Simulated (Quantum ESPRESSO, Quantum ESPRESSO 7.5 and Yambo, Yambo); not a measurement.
## HfS2 (1T monolayer): bands and cutoff in G0W0 with Yambo

What does each rung of G0W0 on HfS2 (1T monolayer) buy?

Program: Quantum ESPRESSO 7.5 and Yambo 5.3.0. Level of theory: PBE and many-body steps on it, plane waves. Results are calculated unless marked as measured.

## (1) Set-up

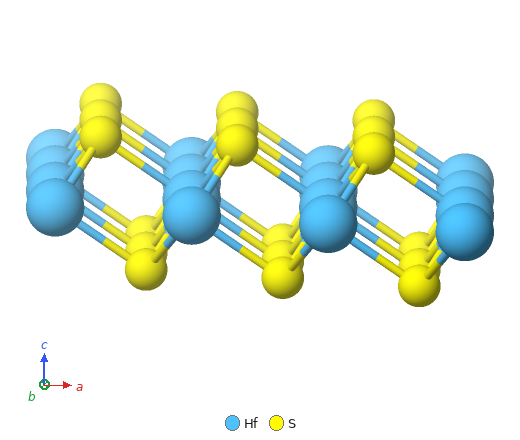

Start, viewed nearly edge on; hafnium blue, sulfur yellow. 3×3×1 cells are drawn. Some periodic images of atoms are drawn too.

The cell holds 3 atoms: 1 Hf and 2 S. Its edges and angles: a = 3.650 Å, b = 3.650 Å, c = 16.000 Å, α = 90.0°, β = 90.0°, γ = 120.0°. Vacuum lies along c.

The structure was relaxed with PBE. The runs that relaxed it are not among those shown. Spin-orbit coupling is left out unless a step names it.

## (2) Empty states on the mesh, 6×6×1 mesh, 257 bands

This step: Quantum ESPRESSO 7.5; DFT, PBE, plane waves, norm-conserving pseudopotentials.

The sums over transitions need many empty states on a uniform mesh; this step solves for them.

pw.in reads:

```
&control
  calculation = 'nscf'
  prefix = 'x'
  outdir = 'o'
  pseudo_dir = 'pseudo'
/
&system
  ibrav = 0
  nat = 3
  ntyp = 2
  ecutwfc = 50.0
  nbnd = 257
  force_symmorphic = .true.
/
&electrons
  conv_thr = 1e-9
  electron_maxstep = 80
  diago_full_acc = .true.
  diago_thr_init = 5e-6
/
ATOMIC_SPECIES
  Hf 178.49 Hf.upf
  S 32.06 S.upf
CELL_PARAMETERS angstrom
  3.6503294303 -0.0000000001 0.0000000000
  -1.8251647151 3.1612780188 0.0000000000
  0.0000000000 0.0000000000 16.0000000000
ATOMIC_POSITIONS crystal
  Hf 0.0000000000 0.0000000000 0.5000000000
  S 0.3333333333 0.6666666667 0.5903235816
  S 0.6666666667 0.3333333333 0.4096764184
K_POINTS automatic
  6 6 1 0 0 0
```

On the command line:

```console
$ OMP_NUM_THREADS=1 mpirun -n 8 pw.x -nk 4 -in pw.in > pw.out
```

The program printed:

```text
Program PWSCF v.7.5 starts

     This program is part of the open-source Quantum ESPRESSO suite
     for quantum simulation of materials; please cite
         "P. Giannozzi et al., J. Phys.:Condens. Matter 21 395502 (2009);
         "P. Giannozzi et al., J. Phys.:Condens. Matter 29 465901 (2017);
         "P. Giannozzi et al., J. Chem. Phys. 152 154105 (2020);
     in publications or presentations arising from this work. More details at

     Atomic positions and unit cell read from directory:
     o/x.save/

     Message from routine setup:
[...]
67.6201

          k = 0.0000 0.3849 0.0000 (  7430 PWs)   bands (ev):

[...]
26.8068  27.5051  27.5761  27.7131  27.9135  28.4382  28.8741  29.1192
     [... 21 further rows ...]
    66.8913  67.1007  67.2109  67.4384  67.5382  67.7550  67.7821  68.0003
    68.2384

          k =-0.0000-0.5774 0.0000 (  7426 PWs)   bands (ev):

     [... further k-points ...]

     highest occupied, lowest unoccupied level (ev):    -1.4963   -0.1634

     XML data file, pseudopotentials, collected wavefunctions

=------------------------------------------------------------------------------=
   JOB DONE.
=------------------------------------------------------------------------------=
```

It took 20 s on 8 MPI ranks of Intel Xeon Platinum 8488C (Sapphire Rapids), shared host; peak memory 1.2 GiB; 2.6 min of CPU time.

Numbers from this step:

```
gap                                                           : 1.333 eV
k of the valence top                                          : 0, 0, 0
k of the conduction bottom                                    : 0, -0.5, 0
least direct gap                                              : 2.101 eV
k points computed                                             : 7
lowest point of the top converged band, above the valence top : 68.4268 eV
```

On this mesh the gap is 1.333 eV.

The density comes from a self-consistent run that is not shown.

## (3) Conversion and set-up

This step: Yambo 5.3.0; conversion and set-up on PBE, plane waves, norm-conserving pseudopotentials.

The states are converted to the many-body program's format and the q mesh is built.

On the command line:

```console
$ (cd o/x.save; p2y > p2y.log; mv SAVE ../..); yambo > setup.log
```

The program printed:

```text
 Yambo, version 5.3.0

 [02] CORE Variables Setup
 =========================

  [02.01] Unit cells
  ==================

  Cell kind             :  HCP
  Atoms in the cell     :  Hf  S
  number of Hf atoms    :  1
  number of S  atoms    :  2

  List of atomic masses
  Mass of Hf    :  178.4900
  Mass of S     :  32.06000

  List of atomic coordinates    : [cc]
  Hf1       :   0.00000   0.00000  15.11781  order 1
  S1       : -0.28192E-09   3.9826       17.849      order 2
  S2       :   3.44906   1.99132  12.38682  order 3

[...]
BZ  Q-points                                      :   36

 K/Q-points units:
 rlu = crystal or reduced units; cc = cartesian coordinates; iku = interal k-units

 Q [1]          [rlu]:  0.000000  0.000000  0.000000
 Q [2]          [rlu]:  0.35671E-17  0.16667       0.0000
 Q [3]          [rlu]:  0.71342E-17  0.33333       0.0000
 Q [4]          [rlu]: -0.10701E-16 -0.50000       0.0000
 Q [5]          [rlu]:  0.166667  0.166667  0.000000
 Q [6]          [rlu]:  0.166667  0.333333  0.000000
 Q [7]          [rlu]:  0.333333  0.333333  0.000000

  [03.01] X indexes
  =================

   [03.01.01] Sigma indexes
   ========================

 [06] Game Over & Game summary
```

## (4) 62 bands, 95.2 eV

Now the one-shot GW correction: screening in the RPA, then the self-energy of the levels asked for.

This step: G0W0 on PBE, plane waves, norm-conserving pseudopotentials.

gw1.in reads:

```
HF_and_locXC
gw0
dyson
ppa
em1d
rim_cut
rim_w
RandQpts= 3000000
RandGvec= 100 RL
CUTGeo= "slab z"
RandGvecW= 9 RL
EXXRLvcs= 50 Ry
VXCRLvcs= 200 Ry
Chimod= "HARTREE"
% BndsRnXp
 1 | 62 |
%
NGsBlkXp= 7 Ry
% LongDrXp
 1 | 1 | 0 |
%
% GbndRnge
 1 | 62 |
%
DysSolver= "n"
ExtendOut
PPAPntXp= 27.21138 eV
% QPkrange
 1 | 1 | 11 | 14 |
 4 | 4 | 11 | 14 |
%
```

On the command line:

```console
$ OMP_NUM_THREADS=1 mpirun -n 8 yambo -F gw1.in -J gw1 -C gw1 > gw1.log
```

The program printed:

```text
 Yambo, version 5.3.0

 [02] CORE Variables Setup
 =========================

  [... cell, symmetries and grids as in the set-up ...]

  [02.05] Energies & Occupations
  ==============================

  [X] === General ===
  [X] Electronic Temperature                        :  0.000000  0.000000 [eV K]
  [X] Bosonic    Temperature                        :  0.000000  0.000000 [eV K]
  [X] Finite Temperature mode                       : no
  [X] El. density                                   :  0.12999E+24 [cm-3]
  [X] Fermi Level                                   : -1.496263 [eV]

  [X] === Gaps and Widths ===
  [X] Conduction Band Min                           :  1.332887 [eV]
  [X] Valence Band Max                              :  0.000000 [eV]
  [X] Filled Bands                                  :  12
  [X] Empty Bands                                   :   13  257
  [X] Direct Gap                                    :  2.101184 [eV]
  [X] Direct Gap localized at k                     :  1
  [X] Indirect Gap                                  :  1.332887 [eV]
  [X] Indirect Gap between kpts                     :   1   4
  [X] Last valence band width                       :  1.727569 [eV]
  [X] 1st conduction band width                     :  1.477393 [eV]

 [03] Transferred momenta grid and indexing
 ==========================================

 IBZ Q-points                                      :   7
 BZ  Q-points                                      :   36

 K/Q-points units:
 rlu = crystal or reduced units; cc = cartesian coordinates; iku = interal k-units

 Q [1]          [rlu]:  0.000000  0.000000  0.000000
 Q [2]          [rlu]:  0.35671E-17  0.16667       0.0000
 Q [3]          [rlu]:  0.71342E-17  0.33333       0.0000
 Q [4]          [rlu]: -0.10701E-16 -0.50000       0.0000
 Q [5]          [rlu]:  0.166667  0.166667  0.000000
 Q [6]          [rlu]:  0.166667  0.333333  0.000000
 Q [7]          [rlu]:  0.333333  0.333333  0.000000

 [04] Coloumb potential Random Integration (RIM)
 ===============================================

 Performing RIM of v_slab

  [04.01] RIM initialization
  ==========================

  * Diagonal components only detected *

  8 x (sBL volume)        :  0.044240 [a.u.]
  sBZ random points       :  3000000
  Points outside the sBZ  :  24000829
  RL volume               :  0.199080 [a.u.]
  Integrated volume       :  0.199073 [a.u.]

  [04.02] RIM integrals
  =====================

  Gamma point sphere radius             :  0.041160 [a.u.]
  Points outside the sphere             :  2398884
  [Int_sBZ(q=0) 1/q^2]*(Vol_sBZ)^(-1/3) =:  7.559470
                                 should be <:  7.795600

  Summary of Coulomb integrals for non-metallic bands |Q|[au] RIM/Bare

  Q [1] 0.100000E-4 0.969710 * Q [2] 0.175294 1.032712
  Q [5] 0.303618 1.033713 * Q [3] 0.350588 1.028971
  Q [6] 0.463784 1.019050 * Q [4] 0.525882 1.015266
  Q [7] 0.607236 1.011534
  Non-periodic chartesian directions : none
  Optical renormalization            :  30.23562 [au]
  Polarizability dimension           : length

 [05] Coloumb potential CutOffslab
 =================================

 Cut directionsZ
 Slab Cutoff:Z
 Symmetry test passed : yes

 [WARNING] [Xp] User bands 1-62 break level degeneracy

 [06] Dipoles
 ============

  [06.01] Setup: observables and procedures
  =========================================

  [WARNING] [x,Vnl] slows the Dipoles computation. To neglect it rename the ns.kb_pp file

 [07] Dynamic Dielectric Matrix (PPA)
 ====================================

 [SLK-Inversion]  Pools        :  2
 [SLK-Inversion]  BLACS grid   :  2  2

 [WR./gw1//ndb.pp]---------------------------------------------------------------
  Brillouin Zone Q/K grids (IBZ/BZ)                :    7   36    7   36
  RL vectors                                       :   9439 [WF]
  Coulomb cutoff potential                         : slab z
  Electronic Temperature                           :  0.000000 [K]
  Bosonic    Temperature                           :  0.000000 [K]
[...]
X poles                                          :  100.0000 [o/o]
  RL vectors in the sum                            :   9439
  [r,Vnl] included                                 : yes
  Field direction                                  :  0.707107E-5  0.707107E-5   0.00000
  BZ energy Double Grid                            : no
  BZ energy DbGd points                            : 0
  BZ Q point size factor                           : -1.000000
  X Optical Averaged directions                    : none

 [08] Local Exchange-Correlation + Non-Local Fock
 ================================================

 [VXC] Plane waves :   59441
 [EXS] Plane waves :   7467

 QP @ state[ 1 ] K range:  1  1
 QP @ state[ 1 ] b range:  11  14
 QP @ state[ 2 ] K range:   4   4
 QP @ state[ 2 ] b range:  11  14

 [xc] Functional : Perdew, Burke & Ernzerhof(X)+Perdew, Burke & Ernzerhof(C)
 [xc] LIBXC used to calculate xc functional
  PP Number of Atomic Species                      :  2
  NLCC RL compoments                               :   59441
  PP Number of Atomic Species                      :  2
  NLCC RL compoments                               :   59441

 [xc] E_xc :  -10.51401 [Ha]
      E_xc :  -21.02801 [Ry]

  Local XC kind (lXC) : Perdew, Burke & Ernzerhof(X)+Perdew, Burke & Ernzerhof(C)
  Non-Local XC kind (nlXC) : Hartree-Fock

  Corrections @ K [1] :  [eV]
 <11|nlXC|11> = -16.01722 -0.73214E-17 <11|lXC|11> = -13.59105  0.000000
 <12|nlXC|12> = -16.01722 -0.73292E-17 <12|lXC|12> = -13.59105  0.000000
 <13|nlXC|13> = -7.920580  0.79912E-18 <13|lXC|13> = -13.30905  0.000000
 <14|nlXC|14> = -7.920568  0.69955E-18 <14|lXC|14> = -13.30905  0.000000

  Corrections @ K [4] :  [eV]
 <11|nlXC|11> = -15.81044 -0.70684E-17 <11|lXC|11> = -12.60746  0.94408E-16
 <12|nlXC|12> = -16.18597 -0.10485E-16 <12|lXC|12> = -13.17999  0.000000
 <13|nlXC|13> = -7.897367 -0.25532E-17 <13|lXC|13> = -12.36547  0.23602E-16
 <14|nlXC|14> = -7.929103 -0.15080E-17 <14|lXC|14> = -14.59207  0.18882E-15

 [09] Dyson equation: Newton solver
 ==================================

  [09.01] RIM-W interpolation
  ===========================

  [WARNING] RIM-W works only for 2D semiconductors with slab cutoff
  Found compatible q grid: 2D
  q_min[ 1 ]:  0.16667      0.26701E-11   0.0000     [rlu]
   0.166667  0.083333  0.000000 [iku]
  q_min[ 2 ]:  0.35671E-17  0.16667       0.0000     [rlu]
   0.52721E-11  0.16667       0.0000     [iku]
  G-vectors :   9
  G-vectors loaded:   63
  Number of interpolated frequencies:  2

  Evaluating coefficients q = 0
  Evaluating coefficients q = 0

  [09.02] RIM-W integrals
  =======================

  8 x (sBL volume)        :  0.044240 [a.u.]
  sBZ random points       :  3000000
  Points outside the sBZ  :  24000829
  RL volume               :  0.199080 [a.u.]
  Integrated volume       :  0.199073 [a.u.]

  [09.03] RIM integrals
  =====================

  Comparison between head Wc = W - v averages: < Wc > [au] RIM-W/RIM

   < -Wc [Q = 1] > 0.315904E-1 0.366061E-4 * < -Wc [Q = 2] > 0.004654 0.004468
   < -Wc [Q = 3] > 0.836214E-3 0.819415E-3 * < -Wc [Q = 4] > 0.285986E-3 0.283053E-3
   < -Wc [Q = 5] > 0.001217 0.001188 * < -Wc [Q = 6] > 0.402149E-3 0.397505E-3
   < -Wc [Q = 7] > 0.193269E-3 0.191997E-3

  Comparison between head Wc = W - v averages: < Wc > [au] RIM-W/RIM

   < -Wc [G = 1,G`=0] > 0.315904E-1 0.366061E-4 * < -Wc [G = 2,G`=0] >-0.002125 0.000000
   < -Wc [G = 3,G`=0] >-0.002125 0.000000 * < -Wc [G = 4,G`=0] > 0.520072E-4  0.00000
   < -Wc [G = 5,G`=0] > 0.520274E-4  0.00000 * < -Wc [G = 6,G`=0] > 0.112902E-3  0.00000
   < -Wc [G = 7,G`=0] > 0.112866E-3  0.00000 * < -Wc [G = 8,G`=0] >-0.334678E-4  0.00000
   < -Wc [G = 9,G`=0] >-0.334612E-4  0.00000

 [10] G0W0 (W PPA)
 =================

 [  GW  ] Bands range     :    1   62
 [GW/PPA] G damping       :  0.100000 [eV]

 QP @ state[ 1 ] K range:  1  1
 QP @ state[ 1 ] b range:  11  14
 QP @ state[ 2 ] K range:   4   4
 QP @ state[ 2 ] b range:  11  14

  Sc/G bands                                       :    1   62
  Sc/G damping                                     :  0.100000 ev
  Sc bands terminator                              : no
  Sx RL components                                 :   7467

  QP @ state[ 1 ] K range                          :  1  1
  QP @ state[ 1 ] b range                          :  11  14
  QP @ state[ 2 ] K range                          :   4   4
  QP @ state[ 2 ] b range                          :  11  14
  GF energies kind                                 : Perdew, Burke & Ernzerhof(X)+Perdew, Burke & Ernzerhof(C)
  GF WF`s kind                                     : Perdew, Burke & Ernzerhof(X)+Perdew, Burke & Ernzerhof(C)
  Xs energies kind                                 : Perdew, Burke & Ernzerhof(X)+Perdew, Burke & Ernzerhof(C)
  Xs WF`s kind                                     : Perdew, Burke & Ernzerhof(X)+Perdew, Burke & Ernzerhof(C)

 [14] Game Over & Game summary
```

Numbers from this step:

```
G0W0 gap on the points computed              : 3.015 eV
starting gap on the mesh                     : 1.333 eV
k of the valence top                         : 0, 0, 0
k of the conduction bottom                   : 0, -0.5, 0
least direct G0W0 gap on the computed points : 4.058 eV
Z at the valence top                         : 0.7621
Z at the conduction bottom                   : 0.7770
```

The gap on the mesh goes from 1.33 eV to 3.01 eV, a correction of +1.68 eV.

[end of part 1 of 2]

[Paths, hosts, dates, memory and timing lines, banners, echoed tables and standing remarks are left out of the program output.]

[Logs are printed without paths, hosts, clocks, repeated set-up lines and the standing remarks that a program may print on its own settings, such as how far it seeks lower states.]

[Runs of the session that timed out or met a known fault of the program may be left out.]

[Hosts, paths, dates, database ids (printed as entryN), source tags and the programs' standing remarks are cut or masked in the printed files.]
